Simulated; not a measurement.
**What do other settings change for random alloy of the diamond Si-Ge line, x = 0.125 (64 atoms)?**

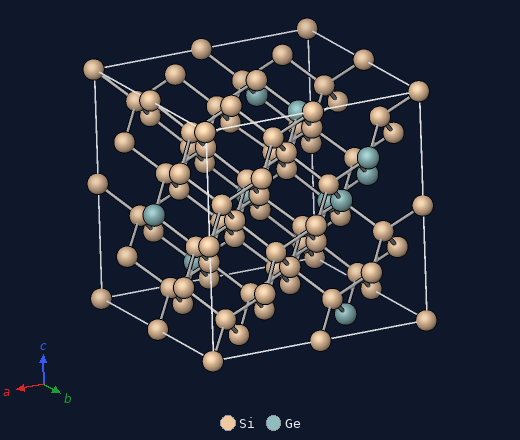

The cell (silicon light orange, germanium teal). Bonds to atoms that aren't drawn are left out. Some periodic images of atoms are drawn too.

The cell holds 64 atoms: 56 Si and 8 Ge. Cell: a = 11.011 Å, b = 11.011 Å, c = 11.011 Å, α = 90.0°, β = 90.0°, γ = 90.0°. It derives from Si (diamond Si-Ge) and Ge, repeated 2×2×2. Diamond Si-Ge: 64 atoms, 8 of 64 Si sites given to Ge at random, cell and internal coordinates interpolated linearly between the end members (Vegard's rule); not relaxed, displaced by a Gaussian of 0.02 Å. Lattice constants are starting values near those of PBE.

Geometry: as built.

Reference run: Kohn-Sham DFT, PBE, PAW (set soft_2), plane waves, cutoff 750 eV, Γ point, fermi-dirac smearing of 0.05 eV.

| Item | Value |
| --- | --- |
| r.m.s. force component | 0.3496 eV/Å |
| gap (highest filled to lowest empty level) | 0.6232 eV |
| SCF cycles | 8 |
| time | 14 s on 4 threads of Arm Neoverse V2, shared host |

**Question.** The same geometry is run again with each of these changes. How far do the results move, and how long does each run take?
- support functions medium
- support functions low
- support functions high
- support functions medium, radius 3.99 Å
- support functions medium, radius 4.32 Å
- support functions medium, radius 4.61 Å
- support functions medium, radius 4.94 Å
- support functions medium, radius 5.55 Å
- support functions medium, radius 6.17 Å

Each row is set against the run with plane waves at 750 eV (Kohn-Sham DFT, PBE, PAW (set soft_2), plane waves; r.m.s. force component 0.350 eV/Å). Energies are set beside the reference only for runs with its functional, potentials and electron count. Times are for 4 threads of Arm Neoverse V2, shared host.

```
                                    run  Δ force, r.m.s. (meV/Å)  share of r.m.s. force (%)  Δ energy (meV/atom)  Δ gap (eV)  cycles     time  host memory (GiB)
                              reference                        -                          -                    -           -       8     14 s                2.5
               support functions medium                    0.094                     0.0269              -0.0534           0      11     62 s                2.7
                  support functions low                    0.095                     0.0272              -0.0534           0      10     55 s                2.7
                 support functions high                    0.012                     0.0035              -0.0571      1.0e-4      15  2.5 min                4.4
support functions medium, radius 3.99 Å                     0.12                     0.0344              -0.0534           0      11     57 s                2.6
support functions medium, radius 4.32 Å                    0.067                     0.0192              -0.0534      1.0e-4      11     68 s                3.0
support functions medium, radius 4.61 Å                    0.039                     0.0111              -0.0534      1.0e-4      10     76 s                3.3
support functions medium, radius 4.94 Å                    0.032                     0.0093              -0.0534      1.0e-4      12  1.8 min                3.8
support functions medium, radius 5.55 Å                     0.03                     0.0085              -0.0534      1.0e-4      12  2.9 min                4.8
support functions medium, radius 6.17 Å                     0.03                     0.0086              -0.0534      1.0e-4      12  4.5 min                6.0
```

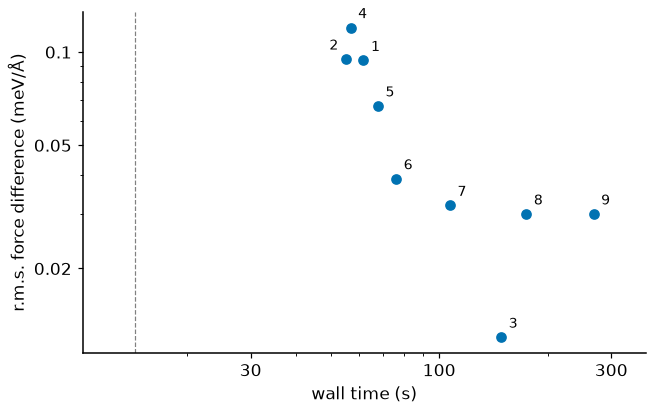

Force difference from the reference against wall time; the dashed line marks the reference's time. Points: 1 support functions medium; 2 support functions low; 3 support functions high; 4 support functions medium, radius 3.99 Å; 5 support functions medium, radius 4.32 Å; 6 support functions medium, radius 4.61 Å; 7 support functions medium, radius 4.94 Å; 8 support functions medium, radius 5.55 Å; 9 support functions medium, radius 6.17 Å.

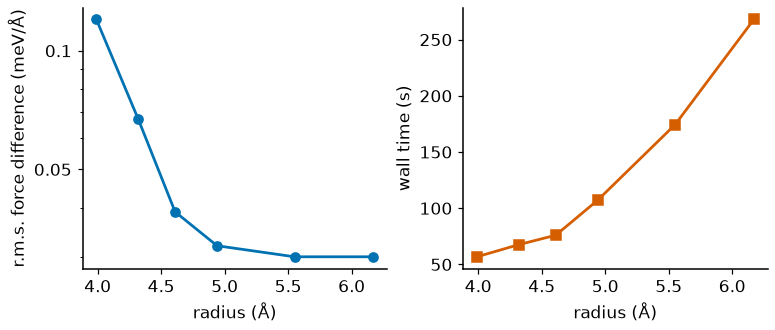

Force difference and time against the radius.

Among numerical settings the force difference runs from 0.012 meV/Å (support functions high) to 0.12 meV/Å (support functions medium, radius 3.99 Å). At 64 atoms the fastest of the runs at a preset level, support functions low, takes 3.8 times the time of plane waves, in 10 SCF cycles against 8. Differences between support functions and plane waves include what basis error the plane-wave run still has. As the radius goes from 3.99 to 6.17 Å, the force difference goes from 0.12 to 0.03 meV/Å, and the time from 57 s to 4.5 min. 

[Logs are printed without paths, hosts, clocks, repeated set-up lines and the standing remarks that a program may print on its own settings, such as how far it seeks lower states.]

[Hosts, paths, dates, database ids (printed as entryN), source tags and the programs' standing remarks are cut or masked in the printed files.]
